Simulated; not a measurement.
## CH9BN2O: molecular dynamics (part 1 of 3)

The run: molecular dynamics of CH9BN2O. Method and program: RKS revPBE-D4/6-31G*.

It belongs to a series of runs on one base structure; here: dynamics from the highest image of the converged band. Figures and captions count atoms from 1; the log counts them from 0 in places.

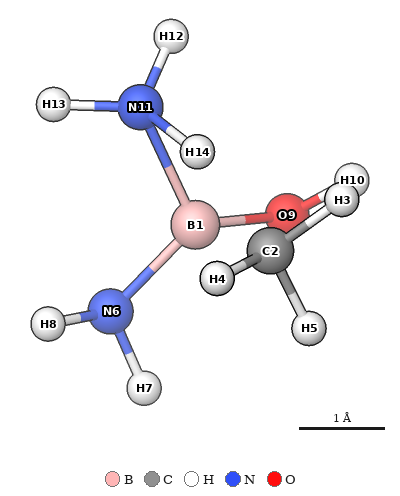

Fig. 1: The structure as given in the input (ball-and-stick view, seen at a tilt; atoms are numbered from 1 in the order of the input). Bond lengths as drawn: B–N 1.46 to 1.61 Å, B–O 1.41 Å, C–H 1.10 to 1.11 Å, H–N 1.02 to 1.24 Å and H–O 0.97 Å.

The input:
```yaml
crystal:
  periodic: [false, false, false]
  atoms:
    - { symbol: B, position_ang: [0.031015, -0.694241, -0.029831] }
    - { symbol: C, position_ang: [-0.310589, 0.220376, 1.810574] }
    - { symbol: H, position_ang: [-1.19517, 0.028808, 2.454472] }
    - { symbol: H, position_ang: [0.5482, 0.450507, 2.47151] }
    - { symbol: H, position_ang: [-0.531197, 1.148149, 1.254542] }
    - { symbol: "N", position_ang: [1.215405, -0.153926, -0.683922] }
    - { symbol: H, position_ang: [1.077627, 0.769935, -1.096976] }
    - { symbol: H, position_ang: [2.085922, -0.154511, -0.151647] }
    - { symbol: O, position_ang: [-1.191721, -0.573687, -0.72793] }
    - { symbol: H, position_ang: [-1.935342, -0.609727, -0.099678] }
    - { symbol: "N", position_ang: [0.302988, -2.104129, 0.703354] }
    - { symbol: H, position_ang: [-0.390267, -2.827607, 0.488265] }
    - { symbol: H, position_ang: [1.253461, -2.481416, 0.62676] }
    - { symbol: H, position_ang: [0.029465, -1.230627, 1.53621] }
basis:
  gaussian: { orbitals: "6-31G*" }
hamiltonian:
  xc: revpbe
  dispersion: d4
md:
  timestep: 0.5
  n_steps: 200
  ensemble: nve
  temperature: 300.0
  initial_velocities: maxwell_boltzmann
  seed: 2246
```

Command:
```bash
dft run input.yaml --threads 2 --pin off --max-ram 3072MiB --backend cpu --events-out ev --progress --plain --runs-dir out
```

What the program printed:
```
Engine: dft, x86_64-unknown-linux-gnu
Functional definition: revPBE
  parameter kappa = 1.245
  parameter beta = 0.06672455060314922
  exchange = pbe_x(kappa = kappa, mu = beta*pi^2/3)
  correlation = pbe_c(beta = beta)
1215 factors; their error is unknown
mean field evaluation 1: about -6868.6573 eV, gradient 9.2e1 eV
mean field evaluation 2: about -6841.0275 eV, gradient 1.4e2 eV
mean field evaluation 4: about -6885.0393 eV, gradient 9.6e0 eV
mean field evaluation 8: about -6885.2411 eV, gradient 1.3e-1 eV
mean field evaluation 16: about -6885.1770 eV, gradient 7.5e-4 eV
mean field -6885.17695685 eV, -253.0255862238 hartree, gradient 6.0e-5 eV, S^2 0.000000; 0 other end points of the search recorded, 0 dependent functions left out
the calculation of the forces begins
reference -6885.17698832 eV, -253.0255873800 hartree; 21, 21 occupied and 72, 72 virtual orbitals, 1215 factors
md step     0: t =     0.00 fs  T =   300.0 K  F+E_penalty+E_count = -6886.02214389 eV  E_kin = 0.465336 eV  conserved = -6885.55680790 eV  (29 SCF iters)
these checks for a lower state are left out or cut short: starts, cluster_reference, orbital_swaps, neighbouring_geometries, increment
1215 factors; their error is unknown
mean field -6885.14943879 eV, -253.0245749536 hartree, gradient 1.9e-5 eV, S^2 0.000000; 0 other end points of the search recorded, 0 dependent functions left out
the calculation of the forces begins
reference -6885.14947021 eV, -253.0245761083 hartree; 21, 21 occupied and 72, 72 virtual orbitals, 1215 factors
md step     1: t =     0.50 fs  T =   282.7 K  F+E_penalty+E_count = -6885.99452394 eV  E_kin = 0.438510 eV  conserved = -6885.55601402 eV  (30 SCF iters, 3 dispersion substeps)
[... from here on the SCF iterations and repeated set-up lines of each step are left out, up to the last step ...]
md step     2: t =     1.00 fs  T =   237.7 K  F+E_penalty+E_count = -6885.92295797 eV  E_kin = 0.368700 eV  conserved = -6885.55425825 eV  (29 SCF iters, 3 dispersion substeps)
md step     3: t =     1.50 fs  T =   182.0 K  F+E_penalty+E_count = -6885.83459138 eV  E_kin = 0.282365 eV  conserved = -6885.55222646 eV  (30 SCF iters, 3 dispersion substeps)
md step     4: t =     2.00 fs  T =   135.5 K  F+E_penalty+E_count = -6885.76096762 eV  E_kin = 0.210244 eV  conserved = -6885.55072362 eV  (31 SCF iters, 3 dispersion substeps)
md step     5: t =     2.50 fs  T =   112.9 K  F+E_penalty+E_count = -6885.72546121 eV  E_kin = 0.175135 eV  conserved = -6885.55032582 eV  (30 SCF iters, 3 dispersion substeps)
md step     6: t =     3.00 fs  T =   118.2 K  F+E_penalty+E_count = -6885.73442625 eV  E_kin = 0.183379 eV  conserved = -6885.55104734 eV  (30 SCF iters, 3 dispersion substeps)
md step     7: t =     3.50 fs  T =   144.7 K  F+E_penalty+E_count = -6885.77679442 eV  E_kin = 0.224382 eV  conserved = -6885.55241272 eV  (31 SCF iters, 3 dispersion substeps)
md step     8: t =     4.00 fs  T =   178.8 K  F+E_penalty+E_count = -6885.83112181 eV  E_kin = 0.277269 eV  conserved = -6885.55385323 eV  (30 SCF iters, 3 dispersion substeps)
md step     9: t =     4.50 fs  T =   206.0 K  F+E_penalty+E_count = -6885.87449492 eV  E_kin = 0.319528 eV  conserved = -6885.55496649 eV  (30 SCF iters, 3 dispersion substeps)
md step    10: t =     5.00 fs  T =   215.2 K  F+E_penalty+E_count = -6885.88931425 eV  E_kin = 0.333833 eV  conserved = -6885.55548137 eV  (29 SCF iters, 3 dispersion substeps)
md step    11: t =     5.50 fs  T =   201.7 K  F+E_penalty+E_count = -6885.86797583 eV  E_kin = 0.312801 eV  conserved = -6885.55517474 eV  (30 SCF iters, 3 dispersion substeps)
md step    12: t =     6.00 fs  T =   169.1 K  F+E_penalty+E_count = -6885.81627150 eV  E_kin = 0.262287 eV  conserved = -6885.55398474 eV  (30 SCF iters, 3 dispersion substeps)
md step    13: t =     6.50 fs  T =   129.9 K  F+E_penalty+E_count = -6885.75375973 eV  E_kin = 0.201491 eV  conserved = -6885.55226863 eV  (29 SCF iters, 3 dispersion substeps)
md step    14: t =     7.00 fs  T =   101.1 K  F+E_penalty+E_count = -6885.70765094 eV  E_kin = 0.156804 eV  conserved = -6885.55084674 eV  (30 SCF iters, 3 dispersion substeps)
md step    15: t =     7.50 fs  T =    96.5 K  F+E_penalty+E_count = -6885.70014347 eV  E_kin = 0.149609 eV  conserved = -6885.55053428 eV  (30 SCF iters, 3 dispersion substeps)
md step    16: t =     8.00 fs  T =   119.1 K  F+E_penalty+E_count = -6885.73627136 eV  E_kin = 0.184779 eV  conserved = -6885.55149239 eV  (30 SCF iters, 3 dispersion substeps)
md step    17: t =     8.50 fs  T =   160.1 K  F+E_penalty+E_count = -6885.80146128 eV  E_kin = 0.248330 eV  conserved = -6885.55313164 eV  (29 SCF iters, 3 dispersion substeps)
md step    18: t =     9.00 fs  T =   203.5 K  F+E_penalty+E_count = -6885.87024206 eV  E_kin = 0.315612 eV  conserved = -6885.55462968 eV  (30 SCF iters, 3 dispersion substeps)
md step    19: t =     9.50 fs  T =   234.4 K  F+E_penalty+E_count = -6885.91890488 eV  E_kin = 0.363508 eV  conserved = -6885.55539719 eV  (29 SCF iters, 3 dispersion substeps)
md step    20: t =    10.00 fs  T =   244.9 K  F+E_penalty+E_count = -6885.93504928 eV  E_kin = 0.379869 eV  conserved = -6885.55518068 eV  (30 SCF iters, 3 dispersion substeps)
md step    21: t =    10.50 fs  T =   237.1 K  F+E_penalty+E_count = -6885.92179364 eV  E_kin = 0.367733 eV  conserved = -6885.55406068 eV  (30 SCF iters, 3 dispersion substeps)
md step    22: t =    11.00 fs  T =   221.7 K  F+E_penalty+E_count = -6885.89636496 eV  E_kin = 0.343860 eV  conserved = -6885.55250507 eV  (30 SCF iters, 3 dispersion substeps)
md step    23: t =    11.50 fs  T =   213.6 K  F+E_penalty+E_count = -6885.88262229 eV  E_kin = 0.331350 eV  conserved = -6885.55127195 eV  (29 SCF iters, 3 dispersion substeps)
md step    24: t =    12.00 fs  T =   224.7 K  F+E_penalty+E_count = -6885.89946562 eV  E_kin = 0.348471 eV  conserved = -6885.55099476 eV  (29 SCF iters, 3 dispersion substeps)
md step    25: t =    12.50 fs  T =   257.6 K  F+E_penalty+E_count = -6885.95135073 eV  E_kin = 0.399592 eV  conserved = -6885.55175827 eV  (30 SCF iters, 3 dispersion substeps)
md step    26: t =    13.00 fs  T =   305.4 K  F+E_penalty+E_count = -6886.02692701 eV  E_kin = 0.473786 eV  conserved = -6885.55314060 eV  (30 SCF iters, 3 dispersion substeps)
md step    27: t =    13.50 fs  T =   355.0 K  F+E_penalty+E_count = -6886.10532148 eV  E_kin = 0.550708 eV  conserved = -6885.55461360 eV  (29 SCF iters, 3 dispersion substeps)
md step    28: t =    14.00 fs  T =   392.4 K  F+E_penalty+E_count = -6886.16449300 eV  E_kin = 0.608706 eV  conserved = -6885.55578721 eV  (29 SCF iters, 3 dispersion substeps)
md step    29: t =    14.50 fs  T =   407.2 K  F+E_penalty+E_count = -6886.18789064 eV  E_kin = 0.631556 eV  conserved = -6885.55633479 eV  (30 SCF iters, 3 dispersion substeps)
md step    30: t =    15.00 fs  T =   395.9 K  F+E_penalty+E_count = -6886.16992448 eV  E_kin = 0.614033 eV  conserved = -6885.55589180 eV  (30 SCF iters, 3 dispersion substeps)
md step    31: t =    15.50 fs  T =   365.5 K  F+E_penalty+E_count = -6886.12121226 eV  E_kin = 0.566973 eV  conserved = -6885.55423975 eV  (29 SCF iters, 3 dispersion substeps)
md step    32: t =    16.00 fs  T =   334.5 K  F+E_penalty+E_count = -6886.07070276 eV  E_kin = 0.518927 eV  conserved = -6885.55177625 eV  (30 SCF iters, 3 dispersion substeps)
md step    33: t =    16.50 fs  T =   327.8 K  F+E_penalty+E_count = -6886.05821914 eV  E_kin = 0.508431 eV  conserved = -6885.54978777 eV  (29 SCF iters, 3 dispersion substeps)
md step    34: t =    17.00 fs  T =   364.1 K  F+E_penalty+E_count = -6886.11458514 eV  E_kin = 0.564788 eV  conserved = -6885.54979693 eV  (29 SCF iters, 3 dispersion substeps)
md step    35: t =    17.50 fs  T =   443.2 K  F+E_penalty+E_count = -6886.23964593 eV  E_kin = 0.687502 eV  conserved = -6885.55214429 eV  (30 SCF iters, 3 dispersion substeps)
md step    36: t =    18.00 fs  T =   543.1 K  F+E_penalty+E_count = -6886.39792512 eV  E_kin = 0.842486 eV  conserved = -6885.55543872 eV  (29 SCF iters, 3 dispersion substeps)
md step    37: t =    18.50 fs  T =   632.6 K  F+E_penalty+E_count = -6886.53904406 eV  E_kin = 0.981295 eV  conserved = -6885.55774882 eV  (29 SCF iters, 3 dispersion substeps)
md step    38: t =    19.00 fs  T =   688.7 K  F+E_penalty+E_count = -6886.62636620 eV  E_kin = 1.068282 eV  conserved = -6885.55808401 eV  (29 SCF iters, 3 dispersion substeps)
md step    39: t =    19.50 fs  T =   706.6 K  F+E_penalty+E_count = -6886.65271784 eV  E_kin = 1.096027 eV  conserved = -6885.55669038 eV  (30 SCF iters, 3 dispersion substeps)
md step    40: t =    20.00 fs  T =   698.4 K  F+E_penalty+E_count = -6886.63779898 eV  E_kin = 1.083336 eV  conserved = -6885.55446334 eV  (30 SCF iters, 3 dispersion substeps)
md step    41: t =    20.50 fs  T =   685.1 K  F+E_penalty+E_count = -6886.61497689 eV  E_kin = 1.062603 eV  conserved = -6885.55237417 eV  (31 SCF iters, 3 dispersion substeps)
md step    42: t =    21.00 fs  T =   686.6 K  F+E_penalty+E_count = -6886.61614122 eV  E_kin = 1.064971 eV  conserved = -6885.55117036 eV  (31 SCF iters, 3 dispersion substeps)
md step    43: t =    21.50 fs  T =   714.8 K  F+E_penalty+E_count = -6886.65984871 eV  E_kin = 1.108689 eV  conserved = -6885.55115969 eV  (31 SCF iters, 3 dispersion substeps)
md step    44: t =    22.00 fs  T =   770.0 K  F+E_penalty+E_count = -6886.74637691 eV  E_kin = 1.194290 eV  conserved = -6885.55208714 eV  (31 SCF iters, 3 dispersion substeps)
md step    45: t =    22.50 fs  T =   843.3 K  F+E_penalty+E_count = -6886.86135535 eV  E_kin = 1.308010 eV  conserved = -6885.55334505 eV  (31 SCF iters, 3 dispersion substeps)
md step    46: t =    23.00 fs  T =   922.2 K  F+E_penalty+E_count = -6886.98483198 eV  E_kin = 1.430426 eV  conserved = -6885.55440562 eV  (31 SCF iters, 3 dispersion substeps)
md step    47: t =    23.50 fs  T =   995.7 K  F+E_penalty+E_count = -6887.09950820 eV  E_kin = 1.544439 eV  conserved = -6885.55506874 eV  (30 SCF iters, 3 dispersion substeps)
md step    48: t =    24.00 fs  T =  1056.6 K  F+E_penalty+E_count = -6887.19434221 eV  E_kin = 1.638946 eV  conserved = -6885.55539576 eV  (30 SCF iters, 3 dispersion substeps)
md step    49: t =    24.50 fs  T =  1101.6 K  F+E_penalty+E_count = -6887.26421209 eV  E_kin = 1.708695 eV  conserved = -6885.55551739 eV  (30 SCF iters, 3 dispersion substeps)
md step    50: t =    25.00 fs  T =  1130.1 K  F+E_penalty+E_count = -6887.30835859 eV  E_kin = 1.752903 eV  conserved = -6885.55545571 eV  (30 SCF iters, 3 dispersion substeps)
md step    51: t =    25.50 fs  T =  1144.4 K  F+E_penalty+E_count = -6887.33010744 eV  E_kin = 1.775069 eV  conserved = -6885.55503844 eV  (30 SCF iters, 3 dispersion substeps)
md step    52: t =    26.00 fs  T =  1150.7 K  F+E_penalty+E_count = -6887.33895490 eV  E_kin = 1.784913 eV  conserved = -6885.55404195 eV  (30 SCF iters, 3 dispersion substeps)
md step    53: t =    26.50 fs  T =  1160.6 K  F+E_penalty+E_count = -6887.35288606 eV  E_kin = 1.800294 eV  conserved = -6885.55259176 eV  (30 SCF iters, 3 dispersion substeps)
md step    54: t =    27.00 fs  T =  1188.7 K  F+E_penalty+E_count = -6887.39527595 eV  E_kin = 1.843764 eV  conserved = -6885.55151221 eV  (30 SCF iters, 3 dispersion substeps)
md step    55: t =    27.50 fs  T =  1244.4 K  F+E_penalty+E_count = -6887.48211040 eV  E_kin = 1.930156 eV  conserved = -6885.55195446 eV  (31 SCF iters, 5 dispersion substeps)
md step    56: t =    28.00 fs  T =  1322.6 K  F+E_penalty+E_count = -6887.60575933 eV  E_kin = 2.051581 eV  conserved = -6885.55417875 eV  (31 SCF iters, 5 dispersion substeps)
md step    57: t =    28.50 fs  T =  1402.4 K  F+E_penalty+E_count = -6887.73219994 eV  E_kin = 2.175304 eV  conserved = -6885.55689591 eV  (31 SCF iters, 5 dispersion substeps)
md step    58: t =    29.00 fs  T =  1458.1 K  F+E_penalty+E_count = -6887.82006063 eV  E_kin = 2.261756 eV  conserved = -6885.55830413 eV  (31 SCF iters, 5 dispersion substeps)
md step    59: t =    29.50 fs  T =  1476.0 K  F+E_penalty+E_count = -6887.84703540 eV  E_kin = 2.289450 eV  conserved = -6885.55758512 eV  (29 SCF iters, 5 dispersion substeps)
md step    60: t =    30.00 fs  T =  1461.6 K  F+E_penalty+E_count = -6887.82245541 eV  E_kin = 2.267141 eV  conserved = -6885.55531412 eV  (31 SCF iters, 5 dispersion substeps)
md step    61: t =    30.50 fs  T =  1435.3 K  F+E_penalty+E_count = -6887.77919521 eV  E_kin = 2.226296 eV  conserved = -6885.55289971 eV  (30 SCF iters, 5 dispersion substeps)
md step    62: t =    31.00 fs  T =  1419.0 K  F+E_penalty+E_count = -6887.75277296 eV  E_kin = 2.201109 eV  conserved = -6885.55166389 eV  (30 SCF iters, 5 dispersion substeps)
md step    63: t =    31.50 fs  T =  1424.5 K  F+E_penalty+E_count = -6887.76159582 eV  E_kin = 2.209580 eV  conserved = -6885.55201626 eV  (31 SCF iters, 5 dispersion substeps)
md step    64: t =    32.00 fs  T =  1448.8 K  F+E_penalty+E_count = -6887.80053849 eV  E_kin = 2.247213 eV  conserved = -6885.55332523 eV  (31 SCF iters, 5 dispersion substeps)
md step    65: t =    32.50 fs  T =  1479.7 K  F+E_penalty+E_count = -6887.84981750 eV  E_kin = 2.295235 eV  conserved = -6885.55458205 eV  (31 SCF iters, 5 dispersion substeps)
md step    66: t =    33.00 fs  T =  1505.2 K  F+E_penalty+E_count = -6887.88982837 eV  E_kin = 2.334674 eV  conserved = -6885.55515451 eV  (31 SCF iters, 5 dispersion substeps)
md step    67: t =    33.50 fs  T =  1518.9 K  F+E_penalty+E_count = -6887.91095967 eV  E_kin = 2.355939 eV  conserved = -6885.55502112 eV  (31 SCF iters, 5 dispersion substeps)
md step    68: t =    34.00 fs  T =  1521.4 K  F+E_penalty+E_count = -6887.91448243 eV  E_kin = 2.359949 eV  conserved = -6885.55453365 eV  (31 SCF iters, 5 dispersion substeps)
md step    69: t =    34.50 fs  T =  1517.3 K  F+E_penalty+E_count = -6887.90761526 eV  E_kin = 2.353555 eV  conserved = -6885.55406043 eV  (30 SCF iters, 5 dispersion substeps)
md step    70: t =    35.00 fs  T =  1511.3 K  F+E_penalty+E_count = -6887.89795367 eV  E_kin = 2.344155 eV  conserved = -6885.55379848 eV  (31 SCF iters, 5 dispersion substeps)
md step    71: t =    35.50 fs  T =  1506.3 K  F+E_penalty+E_count = -6887.89019664 eV  E_kin = 2.336377 eV  conserved = -6885.55381997 eV  (31 SCF iters, 5 dispersion substeps)
md step    72: t =    36.00 fs  T =  1502.6 K  F+E_penalty+E_count = -6887.88484791 eV  E_kin = 2.330714 eV  conserved = -6885.55413366 eV  (31 SCF iters, 5 dispersion substeps)
md step    73: t =    36.50 fs  T =  1498.1 K  F+E_penalty+E_count = -6887.87827071 eV  E_kin = 2.323718 eV  conserved = -6885.55455318 eV  (31 SCF iters, 5 dispersion substeps)
md step    74: t =    37.00 fs  T =  1489.9 K  F+E_penalty+E_count = -6887.86569929 eV  E_kin = 2.311067 eV  conserved = -6885.55463220 eV  (31 SCF iters, 5 dispersion substeps)
md step    75: t =    37.50 fs  T =  1478.5 K  F+E_penalty+E_count = -6887.84748818 eV  E_kin = 2.293401 eV  conserved = -6885.55408728 eV  (31 SCF iters, 5 dispersion substeps)
md step    76: t =    38.00 fs  T =  1469.3 K  F+E_penalty+E_count = -6887.83246974 eV  E_kin = 2.279096 eV  conserved = -6885.55337329 eV  (31 SCF iters, 5 dispersion substeps)
md step    77: t =    38.50 fs  T =  1468.4 K  F+E_penalty+E_count = -6887.83111537 eV  E_kin = 2.277732 eV  conserved = -6885.55338363 eV  (30 SCF iters, 5 dispersion substeps)
md step    78: t =    39.00 fs  T =  1475.7 K  F+E_penalty+E_count = -6887.84328285 eV  E_kin = 2.288979 eV  conserved = -6885.55430411 eV  (30 SCF iters, 5 dispersion substeps)
md step    79: t =    39.50 fs  T =  1483.2 K  F+E_penalty+E_count = -6887.85590184 eV  E_kin = 2.300644 eV  conserved = -6885.55525739 eV  (31 SCF iters, 5 dispersion substeps)
md step    80: t =    40.00 fs  T =  1482.6 K  F+E_penalty+E_count = -6887.85510786 eV  E_kin = 2.299743 eV  conserved = -6885.55536536 eV  (31 SCF iters, 5 dispersion substeps)
md step    81: t =    40.50 fs  T =  1472.5 K  F+E_penalty+E_count = -6887.83863997 eV  E_kin = 2.283967 eV  conserved = -6885.55467327 eV  (31 SCF iters, 5 dispersion substeps)
md step    82: t =    41.00 fs  T =  1458.2 K  F+E_penalty+E_count = -6887.81570616 eV  E_kin = 2.261867 eV  conserved = -6885.55383928 eV  (31 SCF iters, 5 dispersion substeps)
md step    83: t =    41.50 fs  T =  1447.0 K  F+E_penalty+E_count = -6887.79790680 eV  E_kin = 2.244542 eV  conserved = -6885.55336501 eV  (29 SCF iters, 5 dispersion substeps)
md step    84: t =    42.00 fs  T =  1443.1 K  F+E_penalty+E_count = -6887.79175155 eV  E_kin = 2.238403 eV  conserved = -6885.55334897 eV  (30 SCF iters, 5 dispersion substeps)
md step    85: t =    42.50 fs  T =  1446.2 K  F+E_penalty+E_count = -6887.79685372 eV  E_kin = 2.243189 eV  conserved = -6885.55366441 eV  (30 SCF iters, 5 dispersion substeps)
```

The revPBE-D4/6-31G* dynamics run behind this (14 atoms in its input) took 4.5 min (wall time) on 2 threads of Intel Xeon Platinum 8488C (Sapphire Rapids), with a peak memory of 0.16 GiB. The host was shared with other jobs. The program was a development build.
